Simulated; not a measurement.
# States layer by layer in W(310)

The density of states of W(310), projected onto the atoms of each layer (PBE-D3(BJ), 20 × 12 k-points in the plane). Symbols along the top name the layers, the dashed line is the Fermi level. The brightest or darkest 1 % of values share one colour.

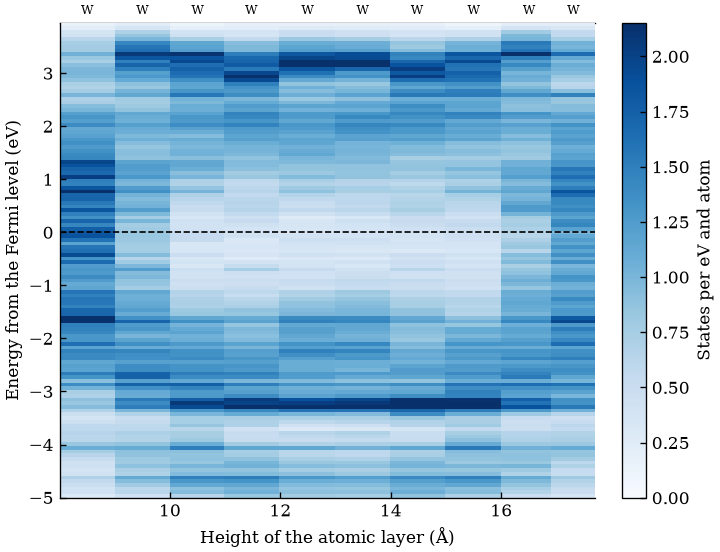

Within 1 eV of the Fermi level the lowest layer holds 1.56 states per eV and atom, the topmost 1.30 and the middle one 0.49. Near the lower face the layers keep the bulk's spacing, near the upper one they are relaxed. Spin–orbit coupling is left out.

Unless a measurement is named, the values are calculated.

The run (SCF and DOS, PBE-D3(BJ), W, 10 atoms, k-mesh 20×12×1, cutoff 420 eV) took 3.2 min on 4 threads of AMD EPYC 7B13 (Zen 3), shared host.
